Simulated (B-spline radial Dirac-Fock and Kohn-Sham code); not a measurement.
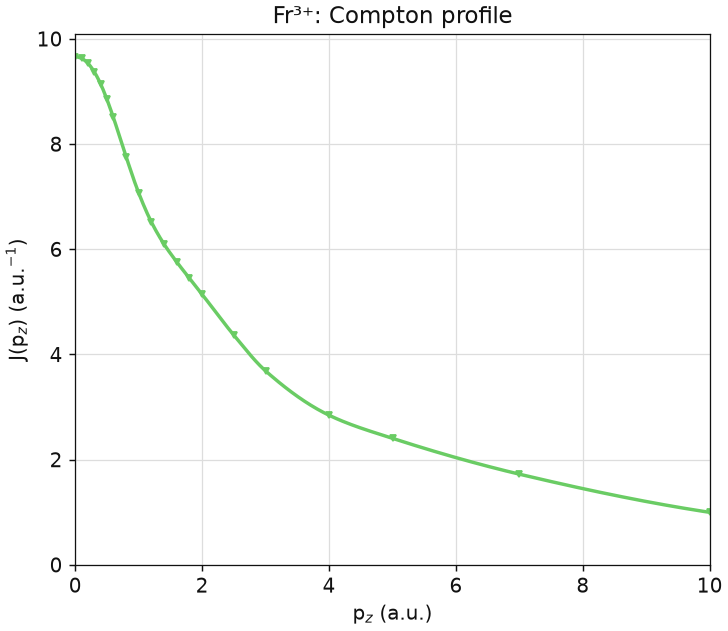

The total Compton profile J(pz). Species: Fr³⁺, configuration [Xe] 4f14 5d10 6s2 6p4. Computed with a B-spline radial atomic code: the impulse approximation on the Dirac–Fock momentum density (average of configuration).

What is the half width at half maximum?

About 2.2 a.u.

What is the area under the whole profile, from −∞ to ∞?

84, the number of electrons.
